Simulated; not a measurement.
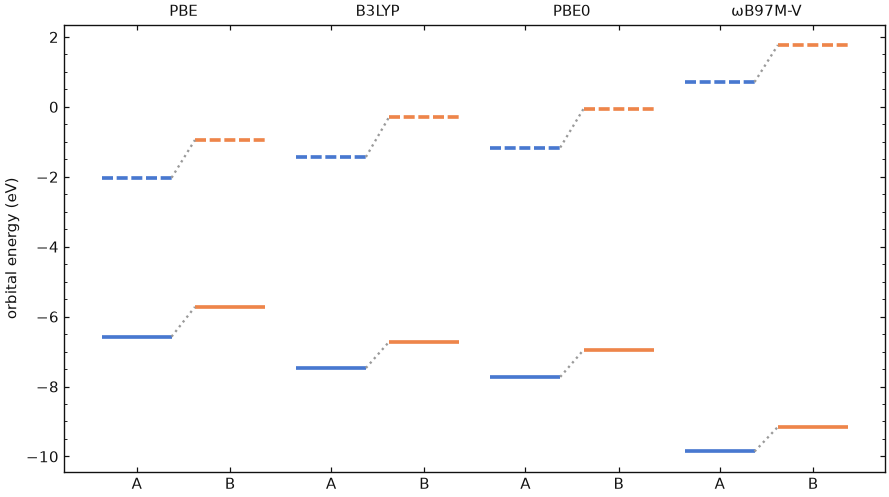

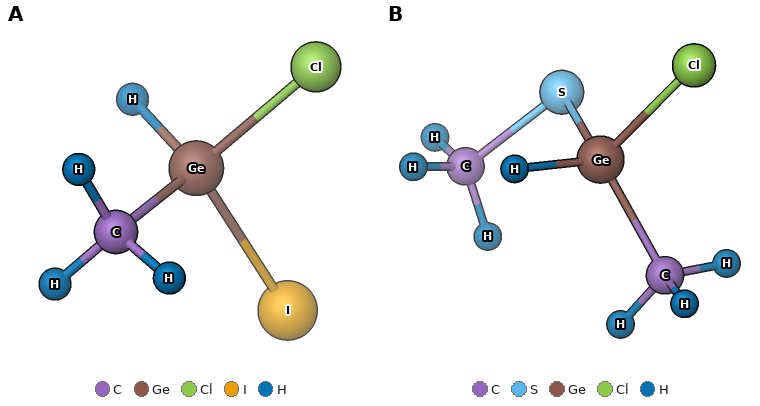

One change: A, CH₄ClGeI (SMILES [CH3][Ge@@H]([Cl])[I]), becomes B, C₂H₇ClGeS (SMILES C[S][Ge@@H]([CH3])[Cl]). I on Ge is replaced by CH₃S (bound through S). HOMO (solid) and LUMO (dashed) computed in def2-TZVPP at PBE0-D4/def2-TZVP geometries, both minima by their frequencies, gas phase. Empty levels above zero depend strongly on the basis.

**What does the change do to HOMO and LUMO?**

PBE: the HOMO rises by 0.85 eV, the LUMO rises by 1.08 eV, and the separation goes from 4.55 to 4.77 eV. B3LYP: the HOMO rises by 0.76 eV, the LUMO rises by 1.15 eV, and the separation goes from 6.04 to 6.43 eV. PBE0: the HOMO rises by 0.77 eV, the LUMO rises by 1.11 eV, and the separation goes from 6.56 to 6.90 eV. ωB97M-V: the HOMO rises by 0.70 eV, the LUMO rises by 1.06 eV, and the separation goes from 10.57 to 10.92 eV.

**Do the functionals agree on the effect?**

They agree on the direction for both levels; the HOMO shift lies between 0.70 and 0.85 eV and the LUMO shift between 1.06 and 1.15 eV, while the separations themselves differ by up to 6.1 eV between functionals.

Note: core potentials past krypton; spin-orbit coupling is left out, and with I it can shift these values; one conformer of each flexible molecule.
